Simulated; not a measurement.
# ClH9Si4: levels of theory

The task, for ClH9Si4: compare levels of theory; the runs are relaxing the atoms and phonons.

Computed with an electronic-structure code (DFT PBE, Gaussian basis def2-SVP, and further levels as typed in the inputs, unless a step's input says otherwise).

**1. The system as given**

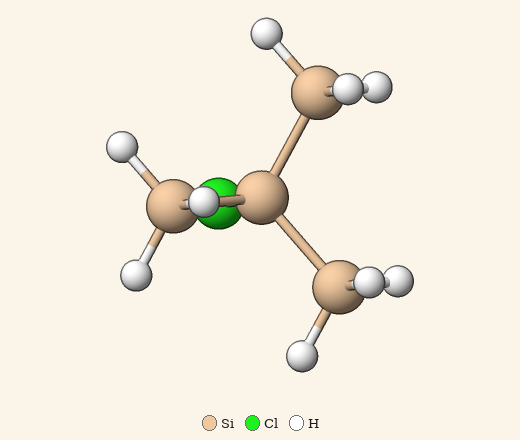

The starting structure, seen from a chosen angle (silicon light orange, chlorine green, hydrogen white).

Structure file:

```xyz
14

Si    0.1124    0.0355    0.5870
Cl    0.5053    0.1597    2.6389
Si    1.7069   -1.1640   -0.4105
Si    0.0712    2.0846   -0.2940
Si   -1.8633   -0.9475    0.2600
H     1.7295   -2.5164    0.1658
H     1.4212   -1.2448   -1.8504
H     3.0080   -0.5125   -0.2003
H    -0.9840    2.8730    0.3591
H    -0.2053    1.9856   -1.7346
H     1.3755    2.7298   -0.0840
H    -2.9148   -0.1533    0.9119
H    -1.8338   -2.3003    0.8349
H    -2.1289   -1.0295   -1.1837
```

**2. Relaxing the atoms: ClH9Si4**

Contents of input.yaml:

```yaml
crystal:
  periodic: [false, false, false]
  atoms:
    - { symbol: Si, position_ang: [0.11238, 0.035531, 0.586955] }
    - { symbol: Cl, position_ang: [0.505257, 0.159749, 2.638934] }
    - { symbol: Si, position_ang: [1.706939, -1.164035, -0.4105] }
    - { symbol: Si, position_ang: [0.071229, 2.084614, -0.293985] }
    - { symbol: Si, position_ang: [-1.863278, -0.94749, 0.259953] }
    - { symbol: H, position_ang: [1.729548, -2.516401, 0.165767] }
    - { symbol: H, position_ang: [1.421215, -1.244793, -1.850418] }
    - { symbol: H, position_ang: [3.008034, -0.512529, -0.200314] }
    - { symbol: H, position_ang: [-0.984012, 2.872952, 0.359067] }
    - { symbol: H, position_ang: [-0.205309, 1.985586, -1.734557] }
    - { symbol: H, position_ang: [1.375485, 2.729846, -0.084029] }
    - { symbol: H, position_ang: [-2.91478, -0.153289, 0.911931] }
    - { symbol: H, position_ang: [-1.833773, -2.300271, 0.83493] }
    - { symbol: H, position_ang: [-2.128936, -1.029471, -1.183734] }
basis:
  gaussian: { orbitals: def2-SVP }
hamiltonian:
  xc: pbe
relax:
  f_tol: 0.003
  max_steps: 150
output:
  orbitals: {}
```

Run with:

```bash
> dft run input.yaml --threads 4 --pin off --max-ram 10240MiB --backend cpu --events-out ev --progress --plain --runs-dir out
```

Standard output, shortened:

```text
Warning: RAYON_NUM_THREADS=4 ignored (pool sized by the plan → 4); use --threads N
[...]
Functional definition: PBE
[...]
1501 factors; their error is unknown
[...]
mean field -44144.47464936 eV, -1622.2795211643 hartree, gradient 1.4e-5 eV, S^2 0.000000; 0 other end points of the search recorded, 0 dependent functions left out
[...]
reference -44144.47469347 eV, -1622.2795227855 hartree; 41, 41 occupied and 94, 94 virtual orbitals, 1501 factors
relax step   1: F+E_penalty+E_count = -44144.47464936 eV  Δ(F+E_penalty+E_count) = +0.000e0 eV  max|allowed force component| = 8.399e-1 eV/Å  Δτ_max = 0.0000 Å  (25 SCF iters, accepted)
[...]
relax step   7: F+E_penalty+E_count = -44144.89348944 eV  Δ(F+E_penalty+E_count) = -5.046e-4 eV  max|allowed force component| = 1.930e-2 eV/Å  Δτ_max = 0.0196 Å  (28 SCF iters, accepted)
[...]
relax step   8: F+E_penalty+E_count = -44144.89355814 eV  Δ(F+E_penalty+E_count) = -6.870e-5 eV  max|allowed force component| = 2.686e-3 eV/Å  Δτ_max = 0.0139 Å  (28 SCF iters, accepted)
1501 factors; their error is unknown
mean field -44144.89355814 eV, -1622.2949157781 hartree, gradient 1.2e-5 eV, S^2 0.000000; 1 other end points of the search recorded, 0 dependent functions left out
[...]
reference -44144.89360396 eV, -1622.2949174619 hartree; 41, 41 occupied and 94, 94 virtual orbitals, 1501 factors
Total energy: -44144.89360396 eV, -1622.2949174619 hartree
Atom 0 at     0.101505     0.031989     0.529581 Å, force     0.000294    -0.000002     0.001015 eV/Å
Atom 1 at     0.499368     0.157479     2.605936 Å, force    -0.000185    -0.000138    -0.001402 eV/Å
Atom 2 at     1.834008    -1.248700    -0.430173 Å, force     0.001858    -0.001633    -0.002448 eV/Å
Atom 3 at     0.078402     2.237916    -0.304821 Å, force    -0.000508     0.002347    -0.002388 eV/Å
Atom 4 at    -1.997716    -1.016148     0.289666 Å, force    -0.002686    -0.001067    -0.001764 eV/Å
Atom 5 at     1.855749    -2.623134     0.181902 Å, force    -0.000773     0.000479     0.001066 eV/Å
Atom 6 at     1.606490    -1.374705    -1.914461 Å, force    -0.001302     0.000968     0.000753 eV/Å
Atom 7 at     3.160072    -0.578769    -0.191581 Å, force    -0.000588     0.000770     0.001013 eV/Å
Atom 8 at    -0.994441     3.036418     0.384804 Å, force    -0.000020    -0.000911     0.000925 eV/Å
Atom 9 at    -0.200639     2.214727    -1.785486 Å, force     0.000004    -0.001461     0.000610 eV/Å
Atom 10 at     1.412862     2.891118    -0.066652 Å, force     0.000269    -0.001141     0.001027 eV/Å
Atom 11 at    -3.059957    -0.201026     0.976252 Å, force     0.000948     0.000606     0.000648 eV/Å
Atom 12 at    -1.957571    -2.391626     0.898459 Å, force     0.001294     0.000465     0.000733 eV/Å
Atom 13 at    -2.338132    -1.135538    -1.173425 Å, force     0.001394     0.000719     0.000212 eV/Å
Dipole moment:    -0.049253    -0.015563    -0.257194 e Å
```

Wall time 16 s (4 threads of Arm Neoverse V2, shared host); peak memory 0.2 GiB.

The steps of the relaxation:

```
step  energy from step 1 (eV)  largest force component (eV/Å)
   1                   0.0000                          0.8399
   2                  -0.3863                          0.3588
   3                  -0.4127                          0.1513
   4                  -0.4167                          0.0172
   5                  -0.4170                          0.0134
   6                  -0.4183                          0.0768
   7                  -0.4188                          0.0193
   8                  -0.4189                          0.0027
```

Step 1 is the start.

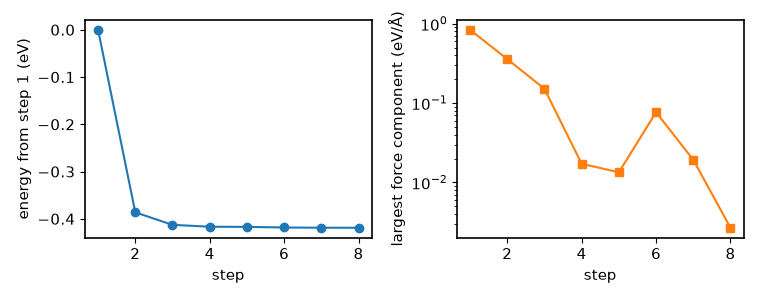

Energy and largest force along the relaxation.

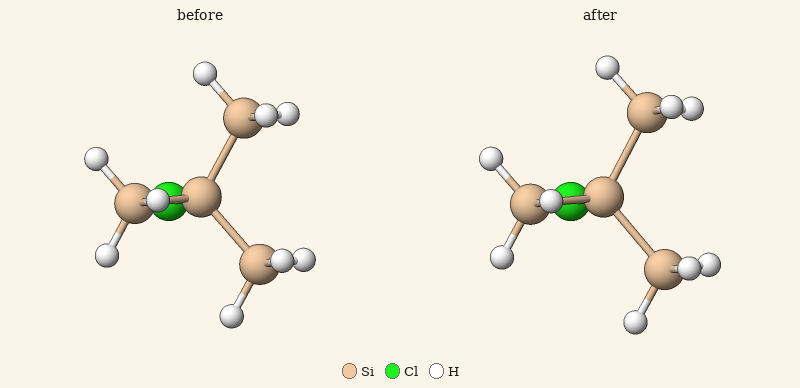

Before and after, at one scale.

Before: Bond lengths: Si1–Cl2 2.093 Å, Si1–Si3 2.231 Å, Si1–Si4 2.231 Å, Si1–Si5 2.231 Å, Si3–H6 1.470 Å, Si3–H7 1.470 Å, Si3–H8 1.470 Å, Si4–H9 1.470 Å, Si4–H10 1.470 Å, Si4–H11 1.470 Å, Si5–H12 1.470 Å, Si5–H13 1.470 Å, Si5–H14 1.470 Å. Angles (14 of 24 angles, heavy atoms first): Cl2–Si1–Si3 109.6°, Cl2–Si1–Si4 109.6°, Cl2–Si1–Si5 109.6°, Si3–Si1–Si4 109.3°, Si3–Si1–Si5 109.3°, Si4–Si1–Si5 109.3°, Si1–Si3–H6 109.3°, Si1–Si3–H7 109.2°, Si1–Si3–H8 109.3°, Si1–Si4–H9 109.3°, Si1–Si4–H10 109.2°, Si1–Si4–H11 109.3°, Si1–Si5–H12 109.3°, Si1–Si5–H13 109.3°.

After: Bond lengths: Si1–Cl2 2.118 Å, Si1–Si3 2.359 Å, Si1–Si4 2.359 Å, Si1–Si5 2.359 Å, Si3–H6 1.505 Å, Si3–H7 1.507 Å, Si3–H8 1.505 Å, Si4–H9 1.505 Å, Si4–H10 1.507 Å, Si4–H11 1.505 Å, Si5–H12 1.505 Å, Si5–H13 1.505 Å, Si5–H14 1.507 Å. Angles (14 of 24 angles, heavy atoms first): Cl2–Si1–Si3 107.0°, Cl2–Si1–Si4 107.1°, Cl2–Si1–Si5 107.1°, Si3–Si1–Si4 111.8°, Si3–Si1–Si5 111.8°, Si4–Si1–Si5 111.8°, Si1–Si3–H6 109.9°, Si1–Si3–H7 109.6°, Si1–Si3–H8 109.9°, Si1–Si4–H9 109.9°, Si1–Si4–H10 109.6°, Si1–Si4–H11 110.0°, Si1–Si5–H12 109.9°, Si1–Si5–H13 110.0°.

**3. Phonons**

It takes the final geometry of step 2.

Contents of input.yaml:

```yaml
crystal:
  periodic: [false, false, false]
  atoms:
    - { symbol: Si, position_ang: [0.10150475, 0.03198853, 0.52958094] }
    - { symbol: Cl, position_ang: [0.49936764, 0.15747949, 2.60593645] }
    - { symbol: Si, position_ang: [1.83400793, -1.24870022, -0.43017324] }
    - { symbol: Si, position_ang: [0.07840245, 2.23791562, -0.30482141] }
    - { symbol: Si, position_ang: [-1.99771567, -1.01614772, 0.28966555] }
    - { symbol: H, position_ang: [1.85574851, -2.62313449, 0.18190204] }
    - { symbol: H, position_ang: [1.60649045, -1.37470502, -1.91446129] }
    - { symbol: H, position_ang: [3.16007154, -0.57876942, -0.19158081] }
    - { symbol: H, position_ang: [-0.99444106, 3.03641778, 0.38480363] }
    - { symbol: H, position_ang: [-0.20063937, 2.21472655, -1.78548633] }
    - { symbol: H, position_ang: [1.41286218, 2.89111799, -0.06665164] }
    - { symbol: H, position_ang: [-3.05995739, -0.20102649, 0.97625239] }
    - { symbol: H, position_ang: [-1.95757141, -2.39162595, 0.89845863] }
    - { symbol: H, position_ang: [-2.33813157, -1.13553765, -1.17342492] }
basis:
  gaussian: { orbitals: def2-SVP }
hamiltonian:
  xc: pbe
phonons: {}
```

Run with:

```bash
> dft run input.yaml --threads 4 --pin off --max-ram 10240MiB --backend cpu --events-out ev --progress --plain --runs-dir out
```

Standard output, shortened:

```text
Warning: RAYON_NUM_THREADS=4 ignored (pool sized by the plan → 4); use --threads N
[...]
[... 1 set-up line as earlier in the session ...]
[...]
1501 factors; their error is unknown
[...]
mean field -44144.89355813 eV, -1622.2949157778 hartree, gradient 1.1e-5 eV, S^2 0.000000; 0 other end points of the search recorded, 0 dependent functions left out
[...]
reference -44144.89360395 eV, -1622.2949174615 hartree; 41, 41 occupied and 94, 94 virtual orbitals, 1501 factors
[...]
1501 factors; their error is unknown
mean field -44144.89350688 eV, -1622.2949138942 hartree, gradient 1.0e-6 eV, S^2 0.000000; 0 other end points of the search recorded, 0 dependent functions left out
[...]
reference -44144.89355269 eV, -1622.2949155779 hartree; 41, 41 occupied and 94, 94 virtual orbitals, 1501 factors
[...]
1501 factors; their error is unknown
[...]
reference -44144.89360082 eV, -1622.2949173466 hartree; 41, 41 occupied and 94, 94 virtual orbitals, 1501 factors
[...]
1501 factors; their error is unknown
mean field -44144.89351452 eV, -1622.2949141750 hartree, gradient 2.7e-6 eV, S^2 0.000000; 0 other end points of the search recorded, 0 dependent functions left out
[...]
reference -44144.89356033 eV, -1622.2949158586 hartree; 41, 41 occupied and 94, 94 virtual orbitals, 1501 factors
[...]
1501 factors; their error is unknown
mean field -44144.89351240 eV, -1622.2949140970 hartree, gradient 7.0e-7 eV, S^2 0.000000; 0 other end points of the search recorded, 0 dependent functions left out
[...]
reference -44144.89355821 eV, -1622.2949157808 hartree; 41, 41 occupied and 94, 94 virtual orbitals, 1501 factors
[...]
1501 factors; their error is unknown
[...]
mean field -44144.89354776 eV, -1622.2949153965 hartree, gradient 2.1e-6 eV, S^2 0.000000; 0 other end points of the search recorded, 0 dependent functions left out
[...]
reference -44144.89359357 eV, -1622.2949170803 hartree; 41, 41 occupied and 94, 94 virtual orbitals, 1501 factors
```

**4. More of the same log: pbeSVP-v**

Output, continued, shortened:

```text
[...]
1501 factors; their error is unknown
mean field -44144.89354245 eV, -1622.2949152013 hartree, gradient 2.1e-6 eV, S^2 0.000000; 0 other end points of the search recorded, 0 dependent functions left out
[...]
reference -44144.89358826 eV, -1622.2949168850 hartree; 41, 41 occupied and 94, 94 virtual orbitals, 1501 factors
[...]
1501 factors; their error is unknown
mean field -44144.89354894 eV, -1622.2949154400 hartree, gradient 1.8e-6 eV, S^2 0.000000; 0 other end points of the search recorded, 0 dependent functions left out
[...]
reference -44144.89359476 eV, -1622.2949171239 hartree; 41, 41 occupied and 94, 94 virtual orbitals, 1501 factors
[...]
1501 factors; their error is unknown
mean field -44144.89355703 eV, -1622.2949157372 hartree, gradient 1.9e-6 eV, S^2 0.000000; 0 other end points of the search recorded, 0 dependent functions left out
[...]
Atom 7 at     3.160072    -0.578769    -0.191581 Å, force    -0.000588     0.000769     0.001013 eV/Å
Atom 8 at    -0.994441     3.036418     0.384804 Å, force    -0.000019    -0.000910     0.000924 eV/Å
Atom 9 at    -0.200639     2.214727    -1.785486 Å, force     0.000004    -0.001460     0.000610 eV/Å
Atom 10 at     1.412862     2.891118    -0.066652 Å, force     0.000270    -0.001141     0.001027 eV/Å
Atom 11 at    -3.059957    -0.201026     0.976252 Å, force     0.000948     0.000605     0.000648 eV/Å
Atom 12 at    -1.957571    -2.391626     0.898459 Å, force     0.001294     0.000465     0.000733 eV/Å
Atom 13 at    -2.338132    -1.135538    -1.173425 Å, force     0.001394     0.000719     0.000212 eV/Å
Dipole moment:    -0.049253    -0.015563    -0.257193 e Å
Vibrations: 77.48 77.71 91.17 97.85 103.85 104.27 116.54 116.64 302.21 412.01 412.10 436.96 478.96 496.98 497.18 544.79 544.95 558.76 810.28 810.50 849.27 892.77 897.34 897.40 898.77 898.91 903.64 2149.39 2149.42 2154.13 2167.26 2167.29 2170.20 2173.05 2174.96 2174.97 cm⁻¹, zero-point [...]
```

It took 48 s on 4 threads of Arm Neoverse V2, shared host; peak memory 0.19 GiB.

**5. Relaxing the atoms: PBE, Gaussian basis def2-TZVP**

It takes the final geometry of step 2.

input.yaml: that of step 3 with these lines changed.

```diff
@@ -18,5 +18,7 @@
 basis:
-  gaussian: { orbitals: def2-SVP }
+  gaussian: { orbitals: def2-TZVP }
 hamiltonian:
   xc: pbe
-phonons: {}
+relax:
+  f_tol: 0.003
+  max_steps: 100
```

Run with:

```bash
> dft run input.yaml --threads 4 --pin off --max-ram 10240MiB --backend cpu --events-out ev --progress --plain --runs-dir out
```

Standard output, shortened:

```text
Warning: RAYON_NUM_THREADS=4 ignored (pool sized by the plan → 4); use --threads N
[...]
[... 1 set-up line as earlier in the session ...]
[...]
1660 factors; their error is unknown
[...]
mean field -44160.41397436 eV, -1622.8652805541 hartree, gradient 3.2e-5 eV, S^2 0.000000; 0 other end points of the search recorded, 0 dependent functions left out
[...]
reference -44160.41403568 eV, -1622.8652828074 hartree; 41, 41 occupied and 198, 198 virtual orbitals, 1660 factors
relax step   1: F+E_penalty+E_count = -44160.41397436 eV  Δ(F+E_penalty+E_count) = +0.000e0 eV  max|allowed force component| = 1.894e-1 eV/Å  Δτ_max = 0.0000 Å  (29 SCF iters, accepted)
[...]
relax step   7: F+E_penalty+E_count = -44160.42224717 eV  Δ(F+E_penalty+E_count) = -3.010e-5 eV  max|allowed force component| = 7.324e-4 eV/Å  Δτ_max = 0.0055 Å  (24 SCF iters, accepted)
[...]
Atom 4 at    -1.986666    -1.010715     0.291292 Å, force     0.000026     0.000038    -0.000148 eV/Å
Atom 5 at     1.853230    -2.615461     0.167247 Å, force     0.000035    -0.000125     0.000120 eV/Å
Atom 6 at     1.573810    -1.350708    -1.897239 Å, force    -0.000048     0.000004    -0.000145 eV/Å
Atom 7 at     3.149807    -0.583237    -0.204018 Å, force     0.000146     0.000048     0.000088 eV/Å
Atom 8 at    -0.989921     3.030903     0.369692 Å, force    -0.000074     0.000099     0.000125 eV/Å
Atom 9 at    -0.200482     2.173612    -1.770749 Å, force    -0.000033    -0.000026    -0.000154 eV/Å
Atom 10 at     1.403016     2.885962    -0.079288 Å, force     0.000138     0.000061     0.000088 eV/Å
Atom 11 at    -3.055552    -0.206722     0.961173 Å, force    -0.000100     0.000059     0.000132 eV/Å
Atom 12 at    -1.959330    -2.384106     0.883506 Å, force     0.000020    -0.000124     0.000122 eV/Å
Atom 13 at    -2.299256    -1.115967    -1.169774 Å, force    -0.000016     0.000001    -0.000159 eV/Å
Dipole moment:    -0.046553    -0.014728    -0.243196 e Å
```

Wall time 32 s (4 threads of Arm Neoverse V2, shared host); peak memory 0.38 GiB.

Relaxation path:

| step | energy from step 1 (eV) | largest force component (eV/Å) |
| --- | --- | --- |
| 1 | 0.0000 | 0.1894 |
| 2 | -0.0072 | 0.0767 |
| 3 | -0.0078 | 0.0158 |
| 4 | -0.0080 | 0.0054 |
| 5 | -0.0082 | 0.0054 |
| 6 | 0.0078 | 0.3832 |
| 7 | -0.0083 | 0.0007 |
| 8 | -0.0083 | 0.0003 |

Step 1 is the start. Step 6 was tried and not accepted.

Before: Bond lengths: Si1–Cl2 2.118 Å, Si1–Si3 2.359 Å, Si1–Si4 2.359 Å, Si1–Si5 2.359 Å, Si3–H6 1.505 Å, Si3–H7 1.507 Å, Si3–H8 1.505 Å, Si4–H9 1.505 Å, Si4–H10 1.507 Å, Si4–H11 1.505 Å, Si5–H12 1.505 Å, Si5–H13 1.505 Å, Si5–H14 1.507 Å. Angles (14 of 24 angles, heavy atoms first): Cl2–Si1–Si3 107.0°, Cl2–Si1–Si4 107.1°, Cl2–Si1–Si5 107.1°, Si3–Si1–Si4 111.8°, Si3–Si1–Si5 111.8°, Si4–Si1–Si5 111.8°, Si1–Si3–H6 109.9°, Si1–Si3–H7 109.6°, Si1–Si3–H8 109.9°, Si1–Si4–H9 109.9°, Si1–Si4–H10 109.6°, Si1–Si4–H11 110.0°, Si1–Si5–H12 109.9°, Si1–Si5–H13 110.0°.

After: Bond lengths: Si1–Cl2 2.104 Å, Si1–Si3 2.354 Å, Si1–Si4 2.354 Å, Si1–Si5 2.354 Å, Si3–H6 1.496 Å, Si3–H7 1.498 Å, Si3–H8 1.496 Å, Si4–H9 1.496 Å, Si4–H10 1.498 Å, Si4–H11 1.496 Å, Si5–H12 1.496 Å, Si5–H13 1.496 Å, Si5–H14 1.498 Å. Angles (14 of 24 angles, heavy atoms first): Cl2–Si1–Si3 107.6°, Cl2–Si1–Si4 107.7°, Cl2–Si1–Si5 107.7°, Si3–Si1–Si4 111.2°, Si3–Si1–Si5 111.2°, Si4–Si1–Si5 111.2°, Si1–Si3–H6 110.3°, Si1–Si3–H7 109.0°, Si1–Si3–H8 110.3°, Si1–Si4–H9 110.3°, Si1–Si4–H10 109.0°, Si1–Si4–H11 110.3°, Si1–Si5–H12 110.3°, Si1–Si5–H13 110.3°.

**6. Phonons**

It takes the final geometry of step 5.

Contents of input.yaml:

```yaml
crystal:
  periodic: [false, false, false]
  atoms:
    - { symbol: Si, position_ang: [0.10634406, 0.03359348, 0.55526615] }
    - { symbol: Cl, position_ang: [0.50133929, 0.15835739, 2.61762714] }
    - { symbol: Si, position_ang: [1.82500286, -1.24194255, -0.42463164] }
    - { symbol: Si, position_ang: [0.07865742, 2.22642936, -0.30010425] }
    - { symbol: Si, position_ang: [-1.98666618, -1.01071489, 0.29129177] }
    - { symbol: H, position_ang: [1.85322988, -2.61546148, 0.1672469] }
    - { symbol: H, position_ang: [1.57380969, -1.35070778, -1.89723855] }
    - { symbol: H, position_ang: [3.1498075, -0.58323673, -0.20401774] }
    - { symbol: H, position_ang: [-0.9899206, 3.030903, 0.36969159] }
    - { symbol: H, position_ang: [-0.20048194, 2.17361187, -1.77074862] }
    - { symbol: H, position_ang: [1.40301579, 2.8859621, -0.07928836] }
    - { symbol: H, position_ang: [-3.0555523, -0.20672189, 0.96117309] }
    - { symbol: H, position_ang: [-1.95933044, -2.38410585, 0.88350642] }
    - { symbol: H, position_ang: [-2.29925605, -1.11596702, -1.1697739] }
basis:
  gaussian: { orbitals: def2-TZVP }
hamiltonian:
  xc: pbe
phonons: {}
```

Run with:

```bash
> dft run input.yaml --threads 4 --pin off --max-ram 10240MiB --backend cpu --events-out ev --progress --plain --runs-dir out
```

Standard output, shortened:

```text
Warning: RAYON_NUM_THREADS=4 ignored (pool sized by the plan → 4); use --threads N
[...]
[... 1 set-up line as earlier in the session ...]
[...]
1660 factors; their error is unknown
[...]
mean field -44160.42225151 eV, -1622.8655847339 hartree, gradient 7.2e-5 eV, S^2 0.000000; 0 other end points of the search recorded, 0 dependent functions left out
[...]
reference -44160.42231262 eV, -1622.8655869793 hartree; 41, 41 occupied and 198, 198 virtual orbitals, 1660 factors
[...]
1660 factors; their error is unknown
mean field -44160.42220034 eV, -1622.8655828534 hartree, gradient 1.3e-6 eV, S^2 0.000000; 0 other end points of the search recorded, 0 dependent functions left out
[...]
reference -44160.42226145 eV, -1622.8655850988 hartree; 41, 41 occupied and 198, 198 virtual orbitals, 1660 factors
[...]
1660 factors; their error is unknown
[...]
reference -44160.42230740 eV, -1622.8655867876 hartree; 41, 41 occupied and 198, 198 virtual orbitals, 1660 factors
[...]
1660 factors; their error is unknown
mean field -44160.42220607 eV, -1622.8655830639 hartree, gradient 2.1e-6 eV, S^2 0.000000; 0 other end points of the search recorded, 0 dependent functions left out
[...]
reference -44160.42226717 eV, -1622.8655853093 hartree; 41, 41 occupied and 198, 198 virtual orbitals, 1660 factors
[...]
1660 factors; their error is unknown
mean field -44160.42220698 eV, -1622.8655830972 hartree, gradient 9.2e-7 eV, S^2 0.000000; 0 other end points of the search recorded, 0 dependent functions left out
[...]
reference -44160.42226808 eV, -1622.8655853427 hartree; 41, 41 occupied and 198, 198 virtual orbitals, 1660 factors
[...]
1660 factors; their error is unknown
[...]
mean field -44160.42223923 eV, -1622.8655842825 hartree, gradient 2.4e-6 eV, S^2 0.000000; 0 other end points of the search recorded, 0 dependent functions left out
[...]
reference -44160.42230033 eV, -1622.8655865278 hartree; 41, 41 occupied and 198, 198 virtual orbitals, 1660 factors
```

**7. The output, continued: pbeTZVP-v**

The log, continued, shortened:

```text
[...]
1660 factors; their error is unknown
mean field -44160.42223865 eV, -1622.8655842612 hartree, gradient 2.0e-6 eV, S^2 0.000000; 0 other end points of the search recorded, 0 dependent functions left out
[...]
reference -44160.42229976 eV, -1622.8655865067 hartree; 41, 41 occupied and 198, 198 virtual orbitals, 1660 factors
[...]
1660 factors; their error is unknown
mean field -44160.42224612 eV, -1622.8655845355 hartree, gradient 2.5e-6 eV, S^2 0.000000; 0 other end points of the search recorded, 0 dependent functions left out
[...]
reference -44160.42230722 eV, -1622.8655867809 hartree; 41, 41 occupied and 198, 198 virtual orbitals, 1660 factors
[...]
1660 factors; their error is unknown
mean field -44160.42224631 eV, -1622.8655845428 hartree, gradient 2.5e-6 eV, S^2 0.000000; 0 other end points of the search recorded, 0 dependent functions left out
[...]
Atom 7 at     3.149808    -0.583237    -0.204018 Å, force     0.000146     0.000048     0.000088 eV/Å
Atom 8 at    -0.989921     3.030903     0.369692 Å, force    -0.000075     0.000099     0.000125 eV/Å
Atom 9 at    -0.200482     2.173612    -1.770749 Å, force    -0.000033    -0.000026    -0.000154 eV/Å
Atom 10 at     1.403016     2.885962    -0.079288 Å, force     0.000137     0.000061     0.000088 eV/Å
Atom 11 at    -3.055552    -0.206722     0.961173 Å, force    -0.000100     0.000059     0.000132 eV/Å
Atom 12 at    -1.959330    -2.384106     0.883506 Å, force     0.000019    -0.000123     0.000121 eV/Å
Atom 13 at    -2.299256    -1.115967    -1.169774 Å, force    -0.000016     0.000001    -0.000159 eV/Å
Dipole moment:    -0.046552    -0.014728    -0.243193 e Å
Vibrations: 76.06 76.28 81.09 93.54 97.34 97.66 118.42 118.51 300.07 405.20 405.22 432.92 475.43 494.02 494.04 544.13 544.24 551.87 814.89 814.97 854.88 894.89 900.08 900.14 902.28 902.33 908.55 2147.80 2147.81 2152.59 2165.24 2165.24 2168.43 2170.32 2172.32 2172.33 cm⁻¹, zero-point [...]
```

Run time: 96 s. Hardware: 4 threads of Arm Neoverse V2, shared host; peak memory 0.38 GiB.

[end of part 1 of 2]
